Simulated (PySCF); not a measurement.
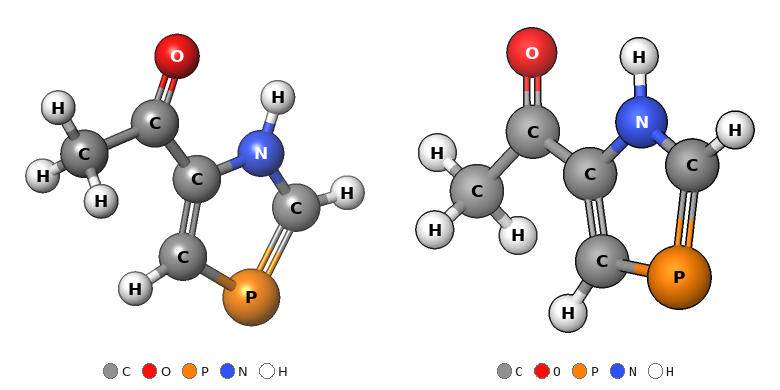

The same structure drawn twice, from different directions.

The geometry was computed by an optimisation with GFN2-xTB. No frequency run is at hand to confirm it as a minimum.

**What is the molecular formula?**

C₅H₆NOP, 14 atoms: 5 carbon, 6 hydrogen, 1 nitrogen, 1 oxygen and 1 phosphorus.

**What is the point group of this geometry?**

Cs.

**Write the SMILES.**

CC(=O)c1cpc[nH]1

**Name some functional groups or characteristic bonds that it holds.**

Among them: ketone.

**Describe its rings.**

Independent rings (smallest set): 1 of 5 members, 1 of them aromatic.

The parts below concern this one geometry. Atoms keep their numbers from picture to picture.

Shape

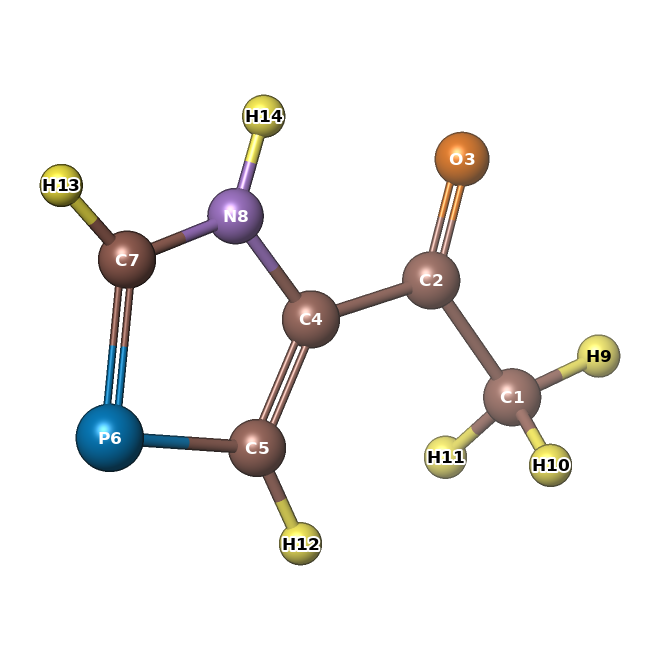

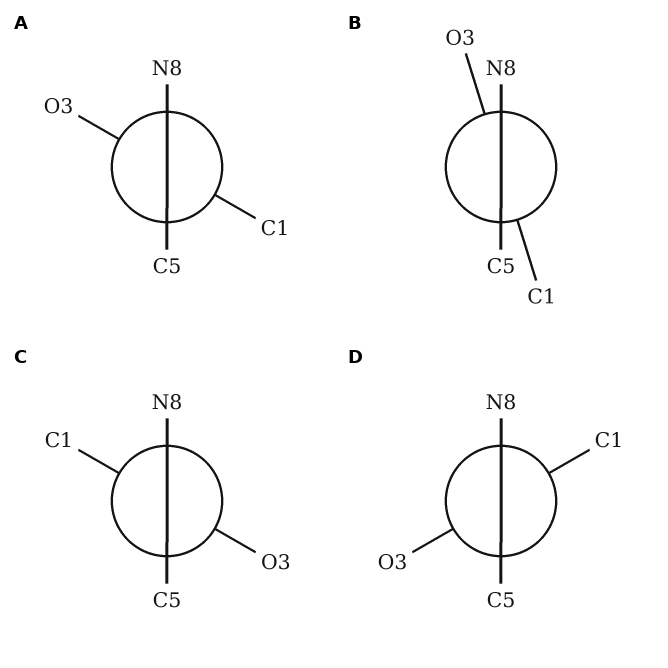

Atoms fade into the background with distance from the viewer. Bonds that would overlap in a projection are set slightly apart. No frequency run is at hand to confirm it as a minimum.

**Which Newman projection shows the view along C4–C2, with C4 in front?**

B. The torsion angle N8–C4–C2–O3 is 0°, synperiplanar (eclipsed).

Dipole moment

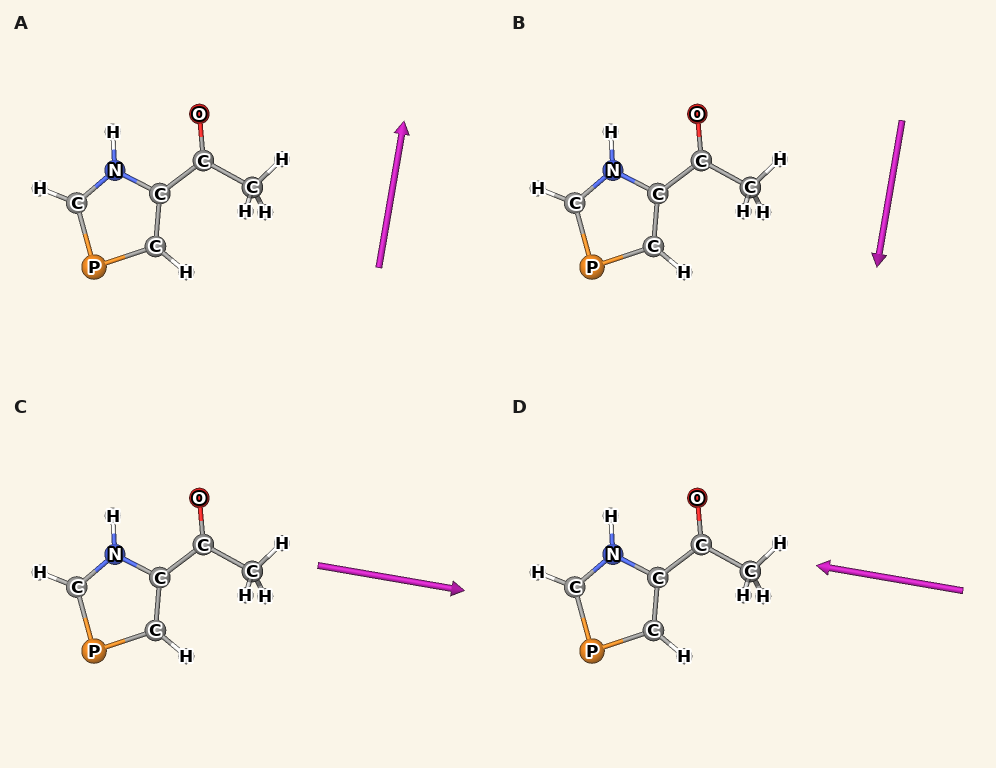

The same molecule four times, each with an arrow. No frequency run is at hand to confirm it as a minimum. Properties computed with B3LYP/pcJ-1, gas phase (PySCF 2.14.0).

**Which arrow points along the dipole moment, from the negative to the positive end?**

B. The dipole moment is 0.29 D.

Spin–spin coupling

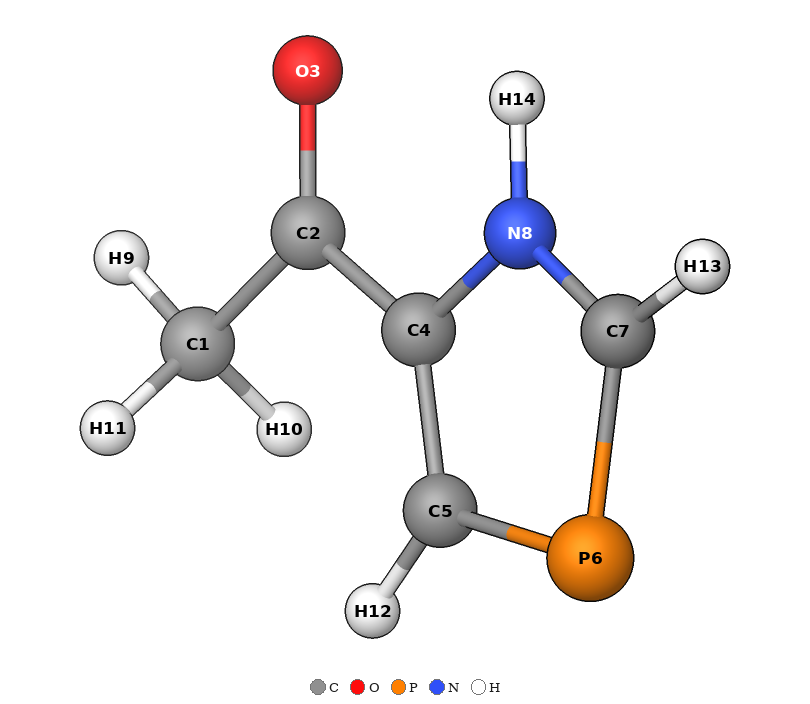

No frequency run is at hand to confirm it as a minimum. Properties computed with B3LYP/pcJ-1 indirect spin-spin coupling, non-relativistic, gas phase (PySCF 2.14.0). Isotopes: 13C, 1H, 15N, 17O, 31P.

Give the spin–spin coupling constants of these pairs, with the number of bonds between them: C5/P6, N8/H14, C4/P6, P6/H13, P6/H12, N8/H13.

```csv
pair,bonds apart,J (Hz)
"C5, P6",1,−65.1
"N8, H14",1,−99.6
"C4, P6",2,−8.6
"P6, H13",2,41.9
"P6, H12",2,41.2
"N8, H13",2,−3.1
```

Quadrupole coupling

No frequency run is at hand to confirm it as a minimum. Electric field gradients from the ground-state density, B3LYP/pcJ-1 (PySCF 2.14.0), non-relativistic apart from any core potentials.

Give the largest field-gradient component, the quadrupole coupling constant and the asymmetry for 17O at O3 (Q = −25.6 mb), 14N at N8 (Q = 20.44 mb).

```tsv
atom	V_zz (a.u.)	e²qQ/h (MHz)	η
O3	−1.874	11.27	0.34
N8	−0.466	−2.24	0.06
```

The geometry is semi-empirical. Around P such bond lengths and angles can be off by a tenth of an ångström or more and by several degrees, and values that hang on the shape move with them.

Cost: the B3LYP/pcJ-1 indirect spin-spin coupling run behind this (14 atoms in its input) needed 67 s of wall time on one thread (processor not recorded).
